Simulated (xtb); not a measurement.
## Frequency calculation of C₂H₆BFSi

- system: C₂H₆BFSi, SMILES C=CB(F)[SiH3]
- method: GFN2-xTB (xtb 6.7.1 later snapshot)

The geometry was optimised with GFN2-xTB.

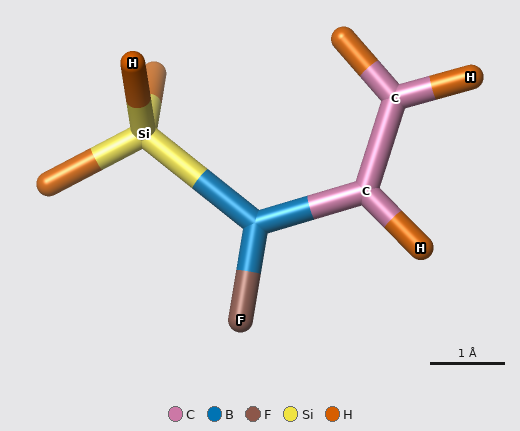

The structure as given in the input (stick view, seen on its broad side).

The input (start.xyz)
```
11

C     -1.51775800     0.28360000     1.02019100
C     -0.88011300    -0.85030400     0.73383500
B      0.39917000    -0.92704600    -0.14979400
F      0.90003900    -2.14607600    -0.33009900
Si     1.29931600     0.62021900    -0.99404500
H     -2.40428600     0.31733200     1.63493300
H     -1.16754600     1.23185500     0.64221500
H     -1.28187100    -1.77143100     1.14541800
H      1.74489400     1.62044100    -0.01061100
H      2.49121700     0.26944100    -1.77490100
H      0.41694600     1.35197800    -1.91713200
```

File .CHRG
```
0
```

File .UHF
```
0
```

File detailed.inp
```
$hess
   step=0.001
$end
```

Run on 1 thread of Arm Neoverse V1, 24 GiB of memory available, shared host.

Run as:
```bash
xtb start.xyz -I detailed.inp --gfn 2 --hess | tee xtb.out
```

What the program printed
```
* xtb version 6.7.1
   ID    Z sym.   atoms
    1    6 C      1, 2
    2    5 B      3
    3    9 F      4
    4   14 Si     5
    5    1 H      6-11

           -------------------------------------------------
          |                Calculation Setup                |
           -------------------------------------------------

          program call               : xtb start.xyz -I detailed.inp --gfn 2 --hess
          coordinate file            : start.xyz
          omp threads                :                     1

           -------------------------------------------------
          |                 G F N 2 - x T B                 |
           -------------------------------------------------

      * Hamiltonian:
        H0-scaling (s, p, d)           1.850000    2.230000    2.230000
        zeta-weighting                 0.500000
      * Dispersion:
        s8                             2.700000
        a1                             0.520000
        a2                             5.000000
        s9                             5.000000
      * Repulsion:
        kExp                           1.500000    1.000000
        rExp                           1.000000
      * Coulomb:
        alpha                          2.000000
        third order                    shell-resolved
        anisotropic                    true
        a3                             3.000000
        a5                             4.000000
        cn-shift                       1.200000
        cn-exp                         4.000000
        max-rad                        5.000000

          ...................................................
          :                      SETUP                      :
          :.................................................:
          :  # basis functions                  32          :
          :  # atomic orbitals                  31          :
          :  # shells                           17          :
          :  # electrons                        28          :
          :  max. iterations                   250          :
          :  Hamiltonian                  GFN2-xTB          :
          :  restarted?                      false          :
          :  GBSA solvation                  false          :
          :  PC potential                    false          :
          :  electronic temp.          300.0000000     K    :
          :  accuracy                    1.0000000          :
          :  -> integral cutoff          0.2500000E+02      :
          :  -> integral neglect         0.1000000E-07      :
          :  -> SCF convergence          0.1000000E-05 Eh   :
          :  -> wf. convergence          0.1000000E-03 e    :
          :  Broyden damping             0.4000000          :
          :  net charge                          0          :
          :  unpaired electrons                  0          :
          ...................................................

 iter      E             dE          RMSdq      gap      omega  full diag
   1    -15.0122830 -0.150123E+02  0.704E+00    2.80       0.0  T
   2    -15.1477100 -0.135427E+00  0.529E+00    2.23       1.0  T
   3    -15.1689381 -0.212281E-01  0.262E+00    2.44       1.0  T
   4    -15.1597875  0.915062E-02  0.228E+00    2.36       1.0  T
   5    -15.1819668 -0.221794E-01  0.129E+00    2.35       1.0  T
   6    -15.1859687 -0.400182E-02  0.459E-01    2.48       1.0  T
   7    -15.1870265 -0.105785E-02  0.129E-01    2.44       1.0  T
   8    -15.1870407 -0.141982E-04  0.623E-02    2.44       1.0  T
   9    -15.1870512 -0.104764E-04  0.227E-02    2.44       1.3  T
  10    -15.1870532 -0.199770E-05  0.801E-03    2.44       3.8  T
  11    -15.1870534 -0.225126E-06  0.140E-03    2.44      21.5  T
  12    -15.1870534  0.475595E-08  0.112E-03    2.44      27.0  T
  13    -15.1870534 -0.736562E-08  0.182E-04    2.44     165.7  T
  14    -15.1870534 -0.492104E-10  0.847E-05    2.44     356.1  T

   *** convergence criteria satisfied after 14 iterations ***

         #    Occupation            Energy/Eh            Energy/eV
      -------------------------------------------------------------
         1        2.0000           -0.8035702             -21.8663
       ...           ...                  ...                  ...
         8        2.0000           -0.5087191             -13.8430
         9        2.0000           -0.4678583             -12.7311
        10        2.0000           -0.4402854             -11.9808
        11        2.0000           -0.4339536             -11.8085
        12        2.0000           -0.4226125             -11.4999
        13        2.0000           -0.4208046             -11.4507
        14        2.0000           -0.3768595             -10.2549 (HOMO)
        15                         -0.2871532              -7.8138 (LUMO)
        16                         -0.1997739              -5.4361
        17                         -0.1811738              -4.9300
        18                         -0.1490739              -4.0565
        19                         -0.1441137              -3.9215
       ...                                ...                  ...
        31                          0.7604783              20.6937
      -------------------------------------------------------------
                  HL-Gap            0.0897063 Eh            2.4410 eV
             Fermi-level           -0.3320064 Eh           -9.0344 eV

 SCC (total)                   0 d,  0 h,  0 min,  0.006 sec
 SCC setup                      ...        0 min,  0.000 sec (  1.388%)
 Dispersion                     ...        0 min,  0.000 sec (  0.784%)
 classical contributions        ...        0 min,  0.000 sec (  0.154%)
 integral evaluation            ...        0 min,  0.001 sec ( 11.747%)
 iterations                     ...        0 min,  0.004 sec ( 61.025%)
 molecular gradient             ...        0 min,  0.001 sec ( 23.412%)
 printout                       ...        0 min,  0.000 sec (  1.263%)

         :::::::::::::::::::::::::::::::::::::::::::::::::::::
         ::                     SUMMARY                     ::
         :::::::::::::::::::::::::::::::::::::::::::::::::::::
         :: total energy             -15.022941002886 Eh    ::
         :: gradient norm              0.000107217717 Eh/a0 ::
         :: HOMO-LUMO gap              2.441032847609 eV    ::
         ::.................................................::
         :: SCC energy               -15.187045962470 Eh    ::
         :: -> isotropic ES            0.038618117797 Eh    ::
         :: -> anisotropic ES          0.003798910002 Eh    ::
         :: -> anisotropic XC          0.005580384000 Eh    ::
         :: -> dispersion             -0.006041319019 Eh    ::
         :: repulsion energy           0.164104959583 Eh    ::
         :: add. restraining           0.000000000000 Eh    ::
         :: total charge               0.000000000000 e     ::
         :::::::::::::::::::::::::::::::::::::::::::::::::::::

           -------------------------------------------------
          |                Numerical Hessian                |
           -------------------------------------------------
step length          :   0.00100
SCC accuracy         :   0.30000
Hessian scale factor :   1.00000
frozen atoms in %    :   0.00000    0
RMS gradient         :   0.00011
estimated CPU  time      0.00 min

writing file <hessian>, containing the non-mass-weighted Hessian matrix in atomic units (Eₕ/Bohr²).

 projected vibrational frequencies (cm⁻¹)
eigval :       -0.00    -0.00    -0.00     0.00     0.00     0.00
eigval :       54.87    83.10   142.42   251.33   278.73   415.61
eigval :      447.41   513.79   525.33   619.53   810.18   815.21
eigval :      822.49   938.30   963.52  1035.64  1112.80  1208.06
eigval :     1294.34  1410.57  1647.53  2198.24  2202.38  2239.76
eigval :     3023.41  3078.16  3101.05
           -------------------------------------------------
          |                Property Printout                |
           -------------------------------------------------

    * Orbital Energies and Occupations

         #    Occupation            Energy/Eh            Energy/eV
      -------------------------------------------------------------
         1        2.0000           -0.8035701             -21.8663
         2        2.0000           -0.7099565             -19.3189
         3        2.0000           -0.6227189             -16.9450
         4        2.0000           -0.5637445             -15.3403
         5        2.0000           -0.5335446             -14.5185
         6        2.0000           -0.5178925             -14.0926
         7        2.0000           -0.5118758             -13.9289
         8        2.0000           -0.5087190             -13.8429
         9        2.0000           -0.4678584             -12.7311
        10        2.0000           -0.4402858             -11.9808
        11        2.0000           -0.4339537             -11.8085
        12        2.0000           -0.4226126             -11.4999
        13        2.0000           -0.4208048             -11.4507
        14        2.0000           -0.3768601             -10.2549 (HOMO)
        15                         -0.2871540              -7.8139 (LUMO)
        16                         -0.1997742              -5.4361
        17                         -0.1811741              -4.9300
        18                         -0.1490743              -4.0565
        19                         -0.1441141              -3.9215
        20                         -0.0870869              -2.3698
        21                         -0.0447722              -1.2183
        22                          0.1422612               3.8711
        23                          0.1487818               4.0486
        24                          0.2315815               6.3017
        25                          0.3759538              10.2302
       ...                                ...                  ...
        31                          0.7604780              20.6937
      -------------------------------------------------------------
                  HL-Gap            0.0897061 Eh            2.4410 eV
             Fermi-level           -0.3320071 Eh           -9.0344 eV

     #   Z          covCN         q      C6AA      α(0)
     1   6          2.835    -0.069    29.703     8.931
     2   6          2.808    -0.120    31.024     9.125
     3   5          2.559     0.292    17.979     7.262
     4   9          0.723    -0.276    12.055     4.100
     5  14          3.684     0.381   100.252    19.182
     6   1          0.926     0.050     2.325     2.384
     7   1          0.926     0.045     2.379     2.412
     8   1          0.925     0.043     2.414     2.430
     9   1          0.916    -0.118     6.222     3.901
    10   1          0.917    -0.111     5.969     3.821
    11   1          0.916    -0.118     6.221     3.901

 Mol. C6AA /au·bohr⁶  :       1637.223112
 Mol. C8AA /au·bohr⁸  :      50669.256675
 Mol. α(0) /au        :         67.450641

Wiberg/Mayer (AO) data.
largest (>0.10) Wiberg bond orders for each atom

 ---------------------------------------------------------------------------
     #   Z sym  total        # sym  WBO       # sym  WBO       # sym  WBO
 ---------------------------------------------------------------------------
     1   6      3.985 --     2      1.924     6      0.976     7      0.975
     2   6      3.969 --     1      1.924     3      1.061     8      0.966
     3   5      3.259 --     4      1.120     2      1.061     5      0.873
     4   9      1.169 --     3      1.120
     5  14      3.579 --    10      0.904     9      0.897    11      0.897
                             3      0.873
     6   1      0.998 --     1      0.976
     7   1      0.998 --     1      0.975
     8   1      0.998 --     2      0.966
     9   1      0.986 --     5      0.897
Molecule has the following symmetry elements: (sigma)
It seems to be the Cs point group
    10   1      0.988 --     5      0.904
    11   1      0.986 --     5      0.897
 ---------------------------------------------------------------------------

Topologies differ in total number of bonds
Writing topology from bond orders to xtbtopo.mol

molecular dipole:
                 x           y           z       tot (Debye)
 q only:       -0.349       0.484       0.177
   full:       -0.551       0.100       0.371       1.708
molecular quadrupole (traceless):
                xx          xy          yy          xz          yz          zz
 q only:        1.389       1.028      -3.186       0.280       0.001       1.797
  q+dip:        1.640      -0.049      -2.896      -0.402       0.579       1.256
   full:        1.428       0.271      -3.607       1.091       0.733       2.179

           -------------------------------------------------
          |               Frequency Printout                |
           -------------------------------------------------
 projected vibrational frequencies (cm⁻¹)
eigval :       -0.00    -0.00    -0.00     0.00     0.00     0.00
eigval :       54.87    83.10   142.42   251.33   278.73   415.61
eigval :      447.41   513.79   525.33   619.53   810.18   815.21
eigval :      822.49   938.30   963.52  1035.64  1112.80  1208.06
eigval :     1294.34  1410.57  1647.53  2198.24  2202.38  2239.76
eigval :     3023.41  3078.16  3101.05
 reduced masses (amu)
    1:      7.36    2:      7.37    3:      5.68    4:      6.21    5:      6.72    6:      4.35
    7:      1.09    8:      2.16    9:      3.52   10:      1.82   11:      4.55   12:      2.95
   13:      1.23   14:      1.46   15:      6.10   16:      2.37   17:      1.05   18:      1.07
   19:      1.03   20:      1.35   21:      1.55   22:      1.09   23:      2.99   24:      5.67
   25:      1.47   26:      1.15   27:      6.18   28:      1.05   29:      1.03   30:      1.04
   31:      1.08   32:      1.05   33:      1.11
 IR intensities (km·mol⁻¹)
    1:      0.33    2:      0.16    3:      0.12    4:      0.11    5:      0.12    6:      0.53
    7:      0.04    8:      0.08    9:      0.00   10:     10.63   11:     11.20   12:      6.55
   13:     40.81   14:     44.77   15:      4.15   16:      1.48   17:    249.73   18:    371.12
   19:    140.48   20:     11.32   21:     17.08   22:     13.49   23:     71.77   24:    197.95
   25:     50.71   26:     19.36   27:     35.27   28:    443.81   29:    233.74   30:    310.68
   31:     40.05   32:     13.68   33:     54.61
 Raman intensities (Ä⁴*amu⁻¹)
    1:      0.00    2:      0.00    3:      0.00    4:      0.00    5:      0.00    6:      0.00
    7:      0.00    8:      0.00    9:      0.00   10:      0.00   11:      0.00   12:      0.00
   13:      0.00   14:      0.00   15:      0.00   16:      0.00   17:      0.00   18:      0.00
   19:      0.00   20:      0.00   21:      0.00   22:      0.00   23:      0.00   24:      0.00
   25:      0.00   26:      0.00   27:      0.00   28:      0.00   29:      0.00   30:      0.00
   31:      0.00   32:      0.00   33:      0.00
 output can be read by thermo (or use thermo option).
 writing <g98.out> molden fake output.
 recommended (thermochemical) frequency scaling factor: 1.0
           -------------------------------------------------
          |             Thermodynamic Functions             |
           -------------------------------------------------

cs  symmetry found (for desy threshold:  0.10E+00) used in thermo

          ...................................................
          :                      SETUP                      :
          :.................................................:
          :  # frequencies                          27      :
          :  # imaginary freq.                       0      :
          :  linear?                             false      :
          :  only rotor calc.                    false      :
          :  symmetry                               cs      :
          :  rotational number                       1      :
          :  scaling factor                  1.0000000      :
          :  rotor cutoff                   50.0000000 cm⁻¹ :
          :  imag. cutoff                  -20.0000000 cm⁻¹ :
          :.................................................:

    mode    ω/cm⁻¹     T·S(HO)/kcal·mol⁻¹    T·S(FR)/kcal·mol⁻¹   T·S(vib)
   ------------------------------------------------------------------------
       1     54.87    -1.38149 ( 59.20%)    -1.02851 ( 40.80%)    -1.23745
       2     83.10    -1.13785 ( 88.41%)    -0.90574 ( 11.59%)    -1.11095
       3    142.42    -0.82621 ( 98.50%)    -0.74627 (  1.50%)    -0.82501
       4    251.33    -0.51318 ( 99.84%)    -0.57809 (  0.16%)    -0.51328
       5    278.73    -0.45958 ( 99.90%)    -0.54744 (  0.10%)    -0.45967
   ------------------------------------------------------------------------

   temp. (K)  partition function   enthalpy   heat capacity  entropy
                                   cal/mol     cal/K/mol   cal/K/mol   J/K/mol
 298.15  VIB   90.6                 2959.220     18.864     18.303
         ROT  0.175E+06              888.727      2.981     26.975
         INT  0.159E+08             3847.947     21.845     45.278
         TR   0.252E+26             1481.212      4.968     39.336
         TOT                        5329.1595    26.8130    84.6138   354.0242

       T/K    H(0)-H(T)+PV         H(T)/Eh          T*S/Eh         G(T)/Eh
   ------------------------------------------------------------------------
    298.15    0.849256E-02    0.796483E-01    0.402028E-01    0.394455E-01
   ------------------------------------------------------------------------

         :::::::::::::::::::::::::::::::::::::::::::::::::::::
         ::                  THERMODYNAMIC                  ::
         :::::::::::::::::::::::::::::::::::::::::::::::::::::
         :: total free energy         -14.983495499984 Eh   ::
         ::.................................................::
         :: total energy              -15.022941002950 Eh   ::
         :: zero point energy           0.071155704206 Eh   ::
         :: G(RRHO) w/o ZPVE           -0.031710201240 Eh   ::
         :: G(RRHO) contrib.            0.039445502965 Eh   ::
         :::::::::::::::::::::::::::::::::::::::::::::::::::::

           -------------------------------------------------
          | TOTAL ENERGY              -15.022941002950 Eh   |
          | TOTAL ENTHALPY            -14.943292742466 Eh   |
          | TOTAL FREE ENERGY         -14.983495499984 Eh   |
          | GRADIENT NORM               0.000107127230 Eh/α |
          | HOMO-LUMO GAP               2.441028575098 eV   |
           -------------------------------------------------

------------------------------------------------------------------------
------------------------------------------------------------------------
 total:
 *  cpu-time:     0 d,  0 h,  0 min,  0.218 sec
 * ratio c/w:     1.000 speedup
 SCF:
 *  cpu-time:     0 d,  0 h,  0 min,  0.006 sec
 * ratio c/w:     1.000 speedup
 analytical hessian:
 *  cpu-time:     0 d,  0 h,  0 min,  0.203 sec
 * ratio c/w:     1.000 speedup
```

Standard error
```
normal termination of xtb
```

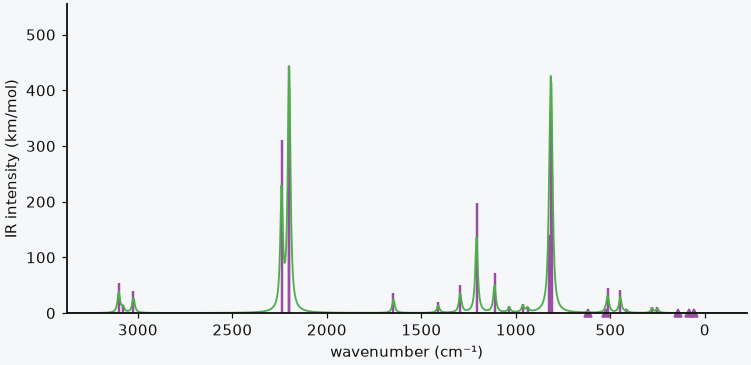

Harmonic infrared spectrum, unscaled: sticks (degenerate modes added up, dark ones marked on the axis) with a Lorentzian envelope of 16 cm⁻¹ full width, scaled to the tallest stick. 27 modes from 55 to 3101 cm⁻¹, none imaginary. The strongest line is at 2198 cm⁻¹ (444 km/mol).

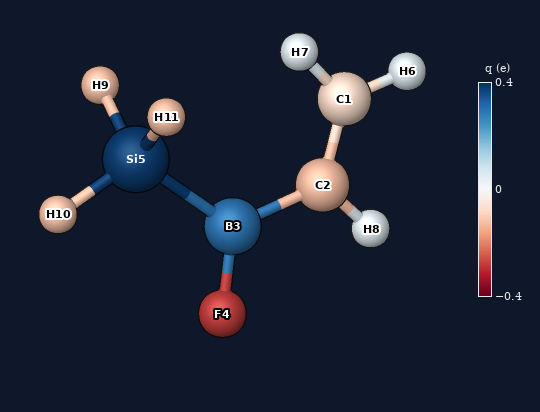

Mulliken charges, as the colour of each atom (ball-and-stick view, seen at a tilt; atoms are numbered from 1 in the order of the input). By element: C −0.12 to −0.07, B +0.29, F −0.28, Si +0.38 and H −0.12 to +0.05 e.

Results in brief

- outcome: converged
- electrons treated: 28
- total energy: −15.022941 hartree
- dispersion energy: −0.006041 hartree
- basis functions: 32
- HOMO: −10.25 eV
- LUMO: −7.81 eV
- zero-point energy: 0.071156 hartree
- dipole moment: 1.71 D
- wavenumbers, lowest and highest: 55 and 3101 cm⁻¹
- peak memory: 0.072 GiB

Remarks

Settings noted for this run: method = gfn2-xtb; task = frequencies; x = {"hess_step": 0.001}; geo = {"prev": "A"}.
